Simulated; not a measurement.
**CN (SMILES [C]#N): UBLYP/3-21G**

Aim: the electronic atomisation energy of CN at UBLYP/3-21G, from 3 runs. 

The calculation is run with an electronic-structure code.

### 1 The molecule

CN has 2 atoms, charge 0, and is taken as a doublet. As SMILES, `[C]#N`. The coordinates come from a PBE0-D4/def2-TZVP relaxation.

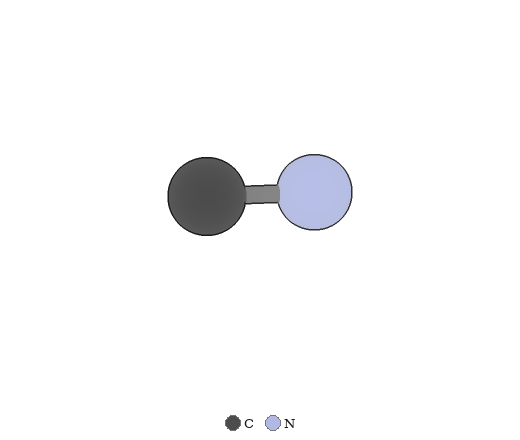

Viewed from a chosen angle; carbon dark grey, nitrogen light blue.

### 2 A single-point energy at UBLYP/3-21G

The input, input.yaml:

```yaml
basis:
  gaussian:
    orbitals: 3-21G.json
crystal:
  periodic: [false, false, false]
  atoms:
    - {symbol: C, position_ang: [0.495600, -0.160400, 0.255200]}
    - {symbol: N, position_ang: [-0.495600, 0.160400, -0.255200]}
magnetization:
  spin_polarized: true
  initial_magnetization: 1
hamiltonian:
  xc: {name: BLYP}
accuracy: high
```

The basis set 3-21G is read from a file made from the Basis Set Exchange's data (not shown).

Launch:

```console
$ dft run input.yaml --threads 1 --pin off --max-ram 2610MiB --events-out events.jsonl --progress --plain --runs-dir runs
```

The log of the run:

```text
Warning: RAYON_NUM_THREADS=1 ignored (pool sized by the plan → 1); use --threads N
Functional definition: BLYP
  name "BLYP"
  parameter beta = 0.0042
  parameter a = 0.04918
  parameter b = 0.132
  parameter c = 0.2533
  parameter d = 0.349
  exchange = b88_x(beta = beta)
  correlation = lyp_c(a = a, b = b, c = c, d = d)
394 factors; integrals over basis functions are off by at most 4.9e-9 eV
mean field evaluation 1: about -2505.5720 eV, gradient 2.8e1 eV
mean field evaluation 2: about -2469.0220 eV, gradient 8.6e1 eV
mean field evaluation 4: about -2508.3877 eV, gradient 4.2e0 eV
mean field evaluation 8: about -2508.4573 eV, gradient 2.4e-2 eV
mean field evaluation 16: about -2508.4573 eV, gradient 1.2e-6 eV
mean field evaluation 32: about -2508.4573 eV, gradient 6.1e-8 eV
mean field -2508.45726808 eV, -92.1841043084 hartree, gradient 6.1e-8 eV, S^2 0.752782; 3 other end points of the search recorded, 0 dependent functions left out
reference -2508.45728877 eV, -92.1841050689 hartree; 7, 6 occupied and 11, 12 virtual orbitals, 394 factors
Total energy: -2508.45728877 eV, -92.1841050689 hartree
```

Wall time 0.76 s (1 thread of Intel Xeon Platinum 8375C at 2.90GHz (Ice Lake), shared host); peak memory 0.11 GiB.

### 3 The C atom, same level

The input, input.yaml:

```yaml
crystal:
  periodic: [false, false, false]
  atoms:
    - {symbol: C, position_ang: [0.000000, 0.000000, 0.000000]}
basis:
  gaussian:
    orbitals: 3-21G.json
magnetization:
  spin_polarized: true
  initial_magnetization: 2
hamiltonian:
  xc: {name: BLYP}
accuracy: high
```

The basis set 3-21G is read from a file made from the Basis Set Exchange's data (not shown).

Run the same way, it converges to -37.62693 Eh (log not shown).

### 4 The N atom, same level

The input, molecule.yaml:

```yaml
crystal:
  periodic: [false, false, false]
  atoms:
    - {symbol: "N", position_ang: [0.000000, 0.000000, 0.000000]}
basis:
  gaussian:
    orbitals: 3-21G.json
magnetization:
  spin_polarized: true
  initial_magnetization: 3
hamiltonian:
  xc: {name: BLYP}
accuracy: high
```

The basis set 3-21G is read from a file made from the Basis Set Exchange's data (not shown).

Launch:

```console
$ dft run molecule.yaml --threads 1 --pin off --max-ram 2610MiB --events-out events.jsonl --progress --plain --runs-dir runs
```

The log of the run:

```text
Warning: RAYON_NUM_THREADS=1 ignored (pool sized by the plan → 1); use --threads N
Functional definition: BLYP
  name "BLYP"
  parameter beta = 0.0042
  parameter a = 0.04918
  parameter b = 0.132
  parameter c = 0.2533
  parameter d = 0.349
  exchange = b88_x(beta = beta)
  correlation = lyp_c(a = a, b = b, c = c, d = d)
42 factors; integrals over basis functions are off by at most 1.2e-8 eV
mean field evaluation 1: about -1476.8086 eV, gradient 5.9e0 eV
mean field evaluation 2: about -1476.8911 eV, gradient 3.6e0 eV
mean field evaluation 4: about -1476.9393 eV, gradient 7.5e-3 eV
mean field evaluation 8: about -1476.9378 eV, gradient 1.3e-4 eV
mean field -1476.93783113 eV, -54.2764641897 hartree, gradient 2.9e-9 eV, S^2 3.750659; 0 other end points of the search recorded, 0 dependent functions left out
reference -1476.93784432 eV, -54.2764646744 hartree; 5, 2 occupied and 4, 7 virtual orbitals, 42 factors
Total energy: -1476.93784432 eV, -54.2764646744 hartree
```

Wall time 0.2 s (1 thread of Intel Xeon Platinum 8375C at 2.90GHz (Ice Lake), shared host).

### 5 What came out

Level: UBLYP/3-21G.

| quantity | value |
| --- | --- |
| molecule: total energy | -92.18411 Eh |
| molecule: ⟨S²⟩ | 0.753 |
| C atom: total energy | -37.62693 Eh |
| C atom: ⟨S²⟩ | 2.000 |
| N atom: total energy | -54.27646 Eh |
| N atom: ⟨S²⟩ | 3.751 |
| electronic atomisation energy | 7.638 eV |

What this shows: Taking the molecule apart into free atoms costs 7.64 eV (737 kJ/mol), before zero-point energy and without spin-orbit coupling.
